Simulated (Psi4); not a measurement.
## Single-point calculation, with input and output: C2BN2

- system: C2BN2, multiplicity 2
- method: B3LYP/def2-SVP, UKS, dispersion D3(BJ) (Psi4 1.11)

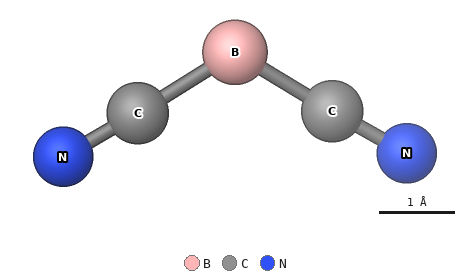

The input geometry (ball-and-stick view, seen on its broad side). Bond lengths as drawn: B–C 1.53 Å and C–N 1.15 Å.

The input (calc.dat):
```
memory 1600 MB

molecule {
  0 2
  B      0.161500     0.158400    -0.251000
  C      0.828000    -0.599000    -1.404100
  N      1.327400    -1.198500    -2.252300
  C      0.022200     1.676300    -0.406500
  N     -0.094800     2.819700    -0.490600
  symmetry c1
}

set {
  reference uks
}

e, wfn = energy('b3lyp-d3bj/def2-SVP', return_wfn=True)
```

Command:
```bash
psi4 -n 1 calc.dat calc.out
```

Output:
```
Psi4 1.11 release

   => Loading Basis Set <=

    Name: DEF2-SVP
    Role: ORBITAL
    Keyword: BASIS

   => B3LYP-D3(BJ): Empirical Dispersion <=

        s6 =       1.000000
        s8 =       1.988900
        a1 =       0.398100
        a2 =       4.421100

         ---------------------------------------------------------
                                   SCF
                              UKS Reference
                        1 Threads,   1525 MiB Core
         ---------------------------------------------------------

  ==> Geometry <==

    Molecular point group: c1
    Full point group: C1

    Geometry (in Angstrom), charge = 0, multiplicity = 2:

       Center              X                  Y                   Z               Mass
    ------------   -----------------  -----------------  -----------------  -----------------
         B           -0.302522557488    -0.434680832510     0.747160990193    11.009305360000
         C            0.363977442512    -1.192080832510    -0.405939009807    12.000000000000
         N            0.863377442512    -1.791580832510    -1.254139009807    14.003074004430
         C           -0.441822557488     1.083219167490     0.591660990193    12.000000000000
         N           -0.558822557488     2.226619167490     0.507560990193    14.003074004430

  Running in c1 symmetry.

  Rotational constants: A =      1.09287  B =      0.08879  C =      0.08212 [cm^-1]
  Rotational constants: A =  32763.34051  B =   2661.75277  C =   2461.75653 [MHz]
  Nuclear repulsion =   98.162887111549082

  Charge       = 0
  Multiplicity = 2
  Electrons    = 31
  Nalpha       = 16
  Nbeta        = 15

  ==> Algorithm <==

  SCF Algorithm Type is DF.
  DIIS enabled.
  MOM disabled.
  Fractional occupation disabled.
  Guess Type is SAD.
  Energy threshold   = 1.00e-06
  Density threshold  = 1.00e-06
  Integral threshold = 1.00e-12

  ==> Primary Basis <==

  Basis Set: DEF2-SVP
    Blend: DEF2-SVP
    Number of shells: 30
    Number of basis functions: 70
    Number of Cartesian functions: 75
    Spherical Harmonics?: true
    Max angular momentum: 2

  ==> DFT Potential <==

   => LibXC <=

    Version 7.1.2

   => Composite Functional: B3LYP-D3BJ2B <=

    B3LYP-d3bj2b Hyb-GGA Exchange-Correlation Functional

    Deriv               =              1
    GGA                 =           TRUE
    Meta                =          FALSE

    Exchange Hybrid     =           TRUE
    MP2 Hybrid          =          FALSE

   => Exchange Functionals <=

    0.0800   Slater exchange
    0.7200         Becke 88

   => Exact (HF) Exchange <=

    0.2000               HF

   => Correlation Functionals <=

    0.1900   Vosko, Wilk & Nusair (VWN5_RPA)
    0.8100   Lee, Yang & Parr

   => LibXC Density Thresholds  <==

    XC_HYB_GGA_XC_B3LYP:  1.00E-15

   => Molecular Quadrature <=

    Radial Scheme          =       TREUTLER
    Pruning Scheme         =           NONE
    Nuclear Scheme         =       TREUTLER

    Blocking Scheme        =         OCTREE
    BS radius alpha        =              1
    Pruning alpha          =              1
    Radial Points          =             75
    Spherical Points       =            302
    Total Points           =         108161
    Total Blocks           =            883
    Max Points             =            256
    Max Functions          =             68
    Weights Tolerance      =       1.00E-15

   => Loading Basis Set <=

    Name: (DEF2-SVP AUX)
    Role: JKFIT
    Keyword: DF_BASIS_SCF

  ==> Integral Setup <==

  DFHelper Memory: AOs need 0.015 GiB; user supplied 0.943 GiB.
  SCF_SUBTYPE=INCORE selected. In-core MEM_DF algorithm will be used.
  Using in-core AOs.

  ==> MemDFJK: Density-Fitted J/K Matrices <==

    J tasked:                   Yes
    K tasked:                   Yes
    wK tasked:                   No
    Memory [MiB]:               965
    Algorithm:                 Core
    Schwarz Cutoff:           1E-12
    Mask sparsity (%):       4.4490
    Fitting Condition:        1E-10

   => Auxiliary Basis Set <=

  Basis Set: (DEF2-SVP AUX)
    Blend: DEF2-UNIVERSAL-JKFIT
    Number of shells: 125
    Number of basis functions: 379
    Number of Cartesian functions: 453
    Spherical Harmonics?: true
    Max angular momentum: 4

  Cached 100.0% of DFT collocation blocks in 0.175 [GiB].

  Minimum eigenvalue in the overlap matrix is 3.6202266131E-03.
  Reciprocal condition number of the overlap matrix is 8.3452132282E-04.
    Using symmetric orthogonalization.

  ==> Pre-Iterations <==

  SCF Guess: Superposition of Atomic Densities via on-the-fly atomic UHF (no occupation information).

   -------------------------
    Irrep   Nso     Nmo
   -------------------------
     A         70      70
   -------------------------
    Total      70      70
   -------------------------

  ==> Iterations <==

                           Total Energy        Delta E     RMS |[F,P]|

   @DF-UKS iter SAD:  -209.37415963330503   -2.09374e+02   0.00000e+00
   @DF-UKS iter   1:  -210.06389576639080   -6.89736e-01   9.07898e-03 ADIIS/DIIS
   @DF-UKS iter   2:  -209.36198701303283    7.01909e-01   1.83352e-02 ADIIS/DIIS
   @DF-UKS iter   3:  -210.25488295040634   -8.92896e-01   4.12249e-03 ADIIS/DIIS
   @DF-UKS iter   4:  -210.29246174468264   -3.75788e-02   1.99257e-03 ADIIS/DIIS
   @DF-UKS iter   5:  -210.30088224112390   -8.42050e-03   2.97969e-04 ADIIS/DIIS
   @DF-UKS iter   6:  -210.30124847365096   -3.66233e-04   4.46066e-05 DIIS
   @DF-UKS iter   7:  -210.30126082529748   -1.23516e-05   1.13034e-05 DIIS
   @DF-UKS iter   8:  -210.30126119956350   -3.74266e-07   1.08866e-05 DIIS
   @DF-UKS iter   9:  -210.30126150580944   -3.06246e-07   3.91810e-06 DIIS
   @DF-UKS iter  10:  -210.30126161692741   -1.11118e-07   1.20643e-06 DIIS
   @DF-UKS iter  11:  -210.30126164055216   -2.36248e-08   3.39174e-07 DIIS
  Energy and wave function converged.

  ==> Post-Iterations <==

   Electrons on quadrature grid:
      Nalpha   =   16.0000005756 ; deviation = 5.756e-07
      Nbeta    =   15.0000004604 ; deviation = 4.604e-07
      Ntotal   =   31.0000010361 ; deviation = 1.036e-06

   @Spin Contamination Metric:   6.461426871E-03
   @S^2 Expected:                7.500000000E-01
   @S^2 Observed:                7.564614269E-01
   @S   Expected:                5.000000000E-01
   @S   Observed:                5.000000000E-01

    Orbital Energies [Eh]
    ---------------------

    Alpha Occupied:

       1A    -14.383200     2A    -14.383181     3A    -10.254951
       4A    -10.254889     5A     -6.897620     6A     -0.947101
       7A     -0.944521     8A     -0.674708     9A     -0.554261
      10A     -0.421230    11A     -0.412827    12A     -0.409732
      13A     -0.406017    14A     -0.388766    15A     -0.384165
      16A     -0.289693

    Alpha Virtual:

      17A     -0.173310    18A     -0.004136    19A      0.004339
      20A      0.005165    21A      0.085464    22A      0.094457
      23A      0.152406    24A      0.190548    25A      0.220693
      26A      0.229931    27A      0.253384    28A      0.477956
      29A      0.481112    30A      0.486674    31A      0.498366
      32A      0.526023    33A      0.605934    34A      0.627948
      35A      0.636690    36A      0.637816    37A      0.711340
      38A      0.799496    39A      0.803838    40A      0.807622
      41A      0.893333    42A      0.956785    43A      0.982368
      44A      1.009259    45A      1.012308    46A      1.014259
      47A      1.036785    48A      1.056104    49A      1.392518
      50A      1.475579    51A      1.578471    52A      1.587577
      53A      1.625432    54A      1.635499    55A      1.758089
      56A      1.763780    57A      1.845167    58A      1.937023
      59A      2.221201    60A      2.221723    61A      2.225037
      62A      2.225626    63A      2.706780    64A      2.726452
      65A      2.850071    66A      2.873785    67A      2.907816
      68A      3.007173    69A      3.342868    70A      3.376695

    Beta Occupied:

       1A    -14.380666     2A    -14.380647     3A    -10.255506
       4A    -10.255443     5A     -6.885079     6A     -0.942968
       7A     -0.940393     8A     -0.661911     9A     -0.549161
      10A     -0.411004    11A     -0.406105    12A     -0.403132
      13A     -0.400639    14A     -0.388274    15A     -0.374750

    Beta Virtual:

      16A     -0.158125    17A     -0.155914    18A      0.005918
      19A      0.016566    20A      0.016711    21A      0.091220
      22A      0.107868    23A      0.154179    24A      0.200909
      25A      0.237729    26A      0.262930    27A      0.276662
      28A      0.483955    29A      0.487785    30A      0.488192
      31A      0.497298    32A      0.527847    33A      0.608636
      34A      0.630578    35A      0.639295    36A      0.640003
      37A      0.720133    38A      0.805671    39A      0.810076
      40A      0.814417    41A      0.898722    42A      0.961260
      43A      0.988735    44A      1.013005    45A      1.022569
      46A      1.061347    47A      1.063044    48A      1.087395
      49A      1.407157    50A      1.483897    51A      1.577041
      52A      1.586127    53A      1.626981    54A      1.637878
      55A      1.769373    56A      1.780686    57A      1.851530
      58A      1.952040    59A      2.229082    60A      2.230070
      61A      2.233179    62A      2.233318    63A      2.710919
      64A      2.729880    65A      2.857694    66A      2.875061
      67A      2.910333    68A      3.015286    69A      3.346497
      70A      3.379731

    Final Occupation by Irrep:
              A
    DOCC [    15 ]
    SOCC [     1 ]
    NA   [    16 ]
    NB   [    15 ]

  @DF-UKS Final Energy:  -210.30126164055216

   => Energetics <=

    Nuclear Repulsion Energy =             98.1628871115490824
    One-Electron Energy =                -476.6765313212444539
    Two-Electron Energy =                 191.2729135681212256
    DFT Exchange-Correlation Energy =     -23.0537980699946239
    Empirical Dispersion Energy =          -0.0067329289833728
    VV10 Nonlocal Energy =                  0.0000000000000000
    Total Energy =                       -210.3012616405521555

  UHF NO Occupations:
  HONO-2 :   14  A 1.9992284
  HONO-1 :   15  A 1.9980661
  HONO-0 :   16  A 1.0000000
  LUNO+0 :   17  A 0.0019339
  LUNO+1 :   18  A 0.0007716
  LUNO+2 :   19  A 0.0002416
  LUNO+3 :   20  A 0.0001625

Computation Completed

Properties will be evaluated at   0.000000,   0.000000,   0.000000 [a0]

Properties computed using the SCF density matrix

 Multipole Moments:

 ------------------------------------------------------------------------------------
     Multipole            Electronic (a.u.)      Nuclear  (a.u.)        Total (a.u.)
 ------------------------------------------------------------------------------------

 L = 1.  Multiply by 2.5417464519 to convert [e a0] to [Debye]
 Dipole X            :         -0.5432427            0.2876177           -0.2556251
 Dipole Y            :         -0.7781330            0.4132721           -0.3648609
 Dipole Z            :          1.3361989           -0.7103656            0.6258333
 Magnitude           :                                                    0.7682024

 ------------------------------------------------------------------------------------

	total time  =          8 seconds =       0.13 minutes

    Psi4 run time: 0:00:07.92
```

Key numbers:

| quantity | value |
| --- | --- |
| outcome | converged |
| total energy | −210.301262 hartree |
| dispersion energy | −0.006733 hartree |
| basis functions | 70 |
| ⟨S²⟩ | 0.756 |
| dipole moment | 1.95 D |
| hardware | 1 thread of Intel Xeon @ 2.50GHz (Skylake/Cascade Lake), 12 GiB of memory available, shared host |
| wall time | 9.6 s |
| peak memory | 0.41 GiB |
